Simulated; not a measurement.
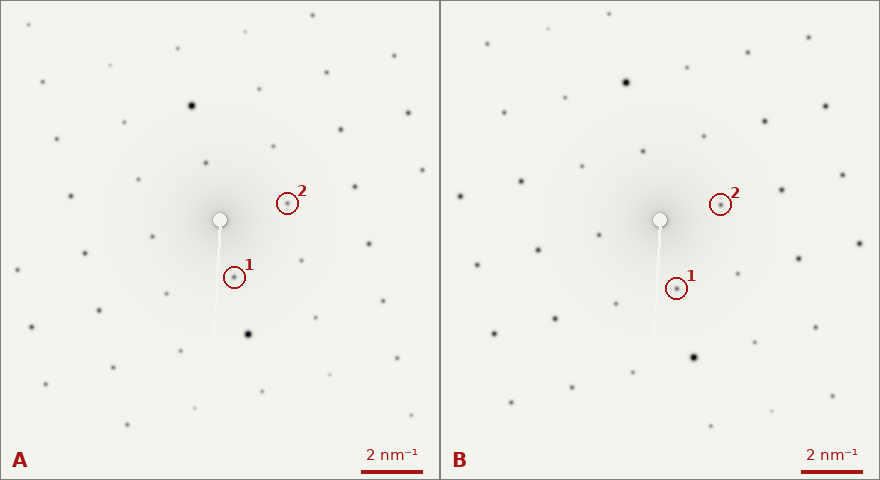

Kinematic electron diffraction patterns (200 kV, B = 0.5 Å², same scale) along [010] of the run's own cell, for the start and the end of one relaxation of ScAs2P3 with the program, DFT PBE, scalar-relativistic, plane waves, PAW. k mesh 12×12×10. The start is a generated model structure, and the relaxation ends in the nearest stationary point of its symmetry, not necessarily the ground state. Spot 1 is 0 0 -1 and spot 2 is -1 0 0 in both.

Start structure:

```
CELL_PARAMETERS angstrom
5.53500 0.00000 0.00000
-2.76750 4.79345 0.00000
0.00000 0.00000 4.24727
ATOMIC_POSITIONS crystal
Sc 0.00000 0.00000 0.00000
P 0.50000 0.00000 0.50000
P 0.50000 0.50000 0.50000
P 0.00000 0.50000 0.50000
As 0.33333 0.66667 0.00000
As 0.66667 0.33333 0.00000
```

Which pattern belongs to the start structure, and which to the relaxed one?

B is the start: its cell gives d(1) = 4.247 Å, d(2) = 4.793 Å and an angle of 90.0°. A is the relaxed structure, with d(1) = 5.108 Å (+20.3 %), d(2) = 4.325 Å (-9.8 %) and 90.0°.

Name reflections whose intensity changes strongly on relaxation.

2 0 0 goes from 20 to 10 % of the strongest spot.

Summarise the relaxation behind the change.

The volume changed by -2.1 % to 18.39 Å³ an atom; the fractional coordinates hardly changed; the space group stayed P6/mmm (No. 191); the free energy fell by 110 meV an atom. Relaxed cell: a = 4.994 Å, b = 4.994 Å, c = 5.108 Å, α = 90.00°, β = 90.00°, γ = 120.00°.

Run time: the PBE cell relaxation behind this (6 atoms in its input) took 6.7 min of wall time on one thread of Arm Neoverse V1, with a peak memory of 0.58 GiB. The command was `dft run input.yaml --threads 1 --pin off --max-ram 2560MiB --backend cpu --events-out ev --progress --plain --runs-dir out`. The host was shared with other jobs. The program was a development build.
